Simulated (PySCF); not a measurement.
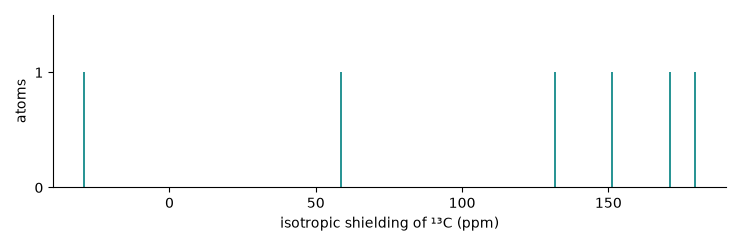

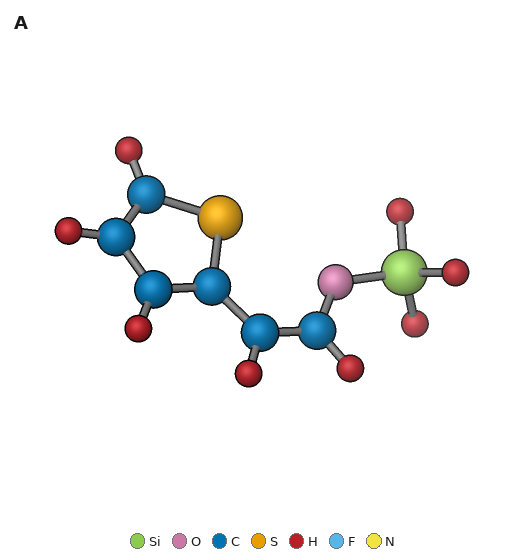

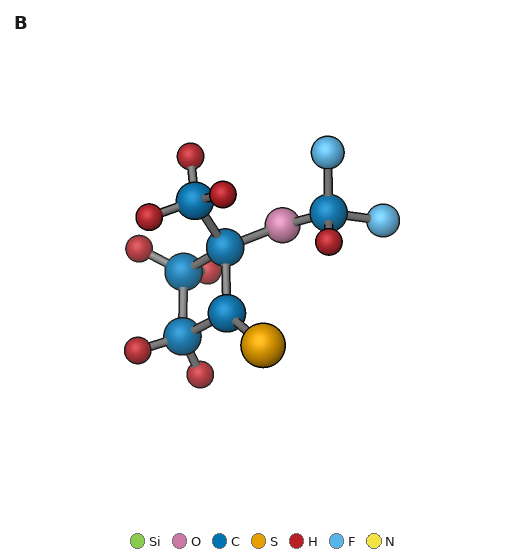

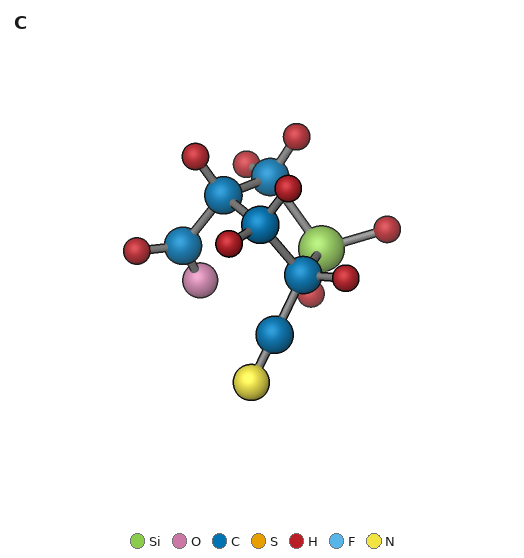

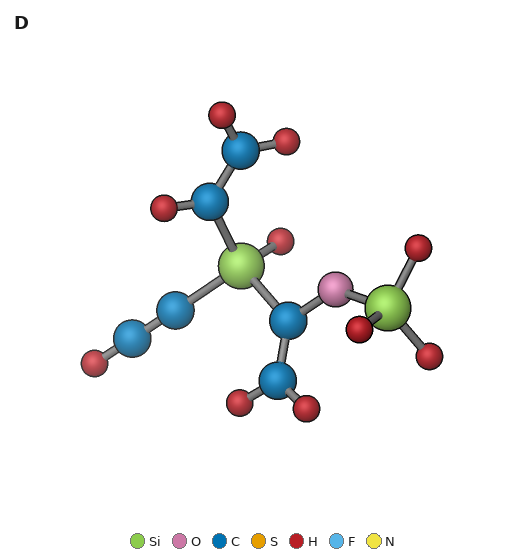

The sticks are computed shieldings of one of the molecules, for one fixed geometry (GFN2-xTB) with near-equal lines merged to their mean. Low shielding means a high chemical shift. Method: GIAO PBE0/pcSseg-1 NMR shielding, non-relativistic, gas phase (PySCF 2.14.0).

### Which molecule gives this pattern?

C, `N#C[C@@H]1C[C@H](C=O)C[SiH2]1`. Its 6 C atoms give lines at −29.3, 58.7, 131.9, 151.3, 170.9, 179.7 ppm.

The geometry is semi-empirical. Around Si such bond lengths and angles can be off by a tenth of an ångström or more and by several degrees, and values that hang on the shape move with them.

Time and hardware: 4 timed runs behind this (PBE0/pcSseg-1 NMR shielding; inputs of 17 to 19 atoms) took 46 to 76 s of wall time each, on one thread of Arm Neoverse N1 or Arm Neoverse V1. The hosts were shared with other jobs.
